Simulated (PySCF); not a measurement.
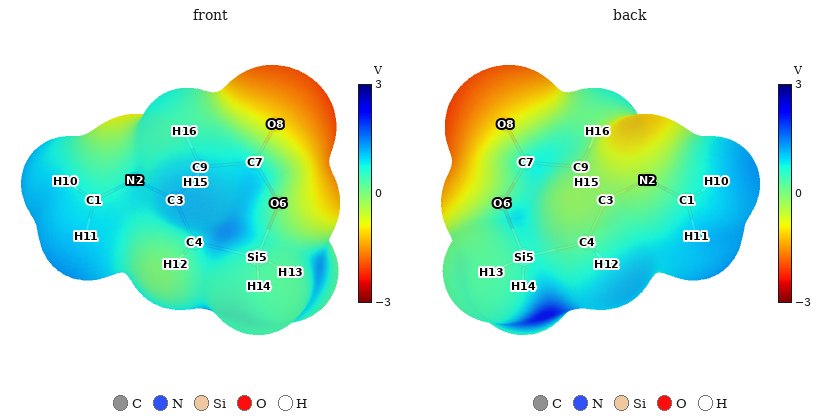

C5H7NO2Si. The electrostatic potential painted on the density surface at 0.002 e/bohr³, seen from the front and from behind; red is negative and blue positive.

Geometry: GFN2-xTB.

Method: PySCF 2.14.0, PBE0/pcSseg-1, SCF density, gas phase, non-relativistic.

```yaml
atoms:
  - { symbol: C, position_ang: [2.8637, -0.3301, -0.3683] }
  - { symbol: N, position_ang: [1.7079, -0.7944, -0.5065] }
  - { symbol: C, position_ang: [0.5439, -0.1919, -0.0997] }
  - { symbol: C, position_ang: [0.1895, 1.0581, -0.4476] }
  - { symbol: Si, position_ang: [-1.5760, 1.5710, -0.1362] }
  - { symbol: O, position_ang: [-2.3468, 0.1154, 0.0164] }
  - { symbol: C, position_ang: [-1.8246, -1.0828, 0.2183] }
  - { symbol: O, position_ang: [-2.4768, -2.0803, 0.0966] }
  - { symbol: C, position_ang: [-0.3698, -1.1108, 0.6640] }
  - { symbol: H, position_ang: [3.6894, -0.8757, -0.8017] }
  - { symbol: H, position_ang: [3.0971, 0.5857, 0.1807] }
  - { symbol: H, position_ang: [0.8917, 1.6543, -1.0116] }
  - { symbol: H, position_ang: [-2.2589, 2.1767, -1.2681] }
  - { symbol: H, position_ang: [-1.7548, 2.2648, 1.1389] }
  - { symbol: H, position_ang: [-0.3737, -0.8129, 1.7179] }
  - { symbol: H, position_ang: [-0.0092, -2.1382, 0.5956] }
```

Which sites attract a positive test charge, and which a negative one?

Answer. A positive charge is drawn to the negative regions and a negative charge to the positive ones. The most negative region (about −2.0 V) lies over O8, the most positive (about +2.1 V) over Si5. O8 is a likely acceptor of a hydrogen bond.

Cost: the PBE0/pcSseg-1 NMR shielding run behind this (16 atoms in its input) needed 38 s (wall time) on one thread of Arm Neoverse V2, with a peak memory of 0.85 GiB. The host was shared, so the time is rough.
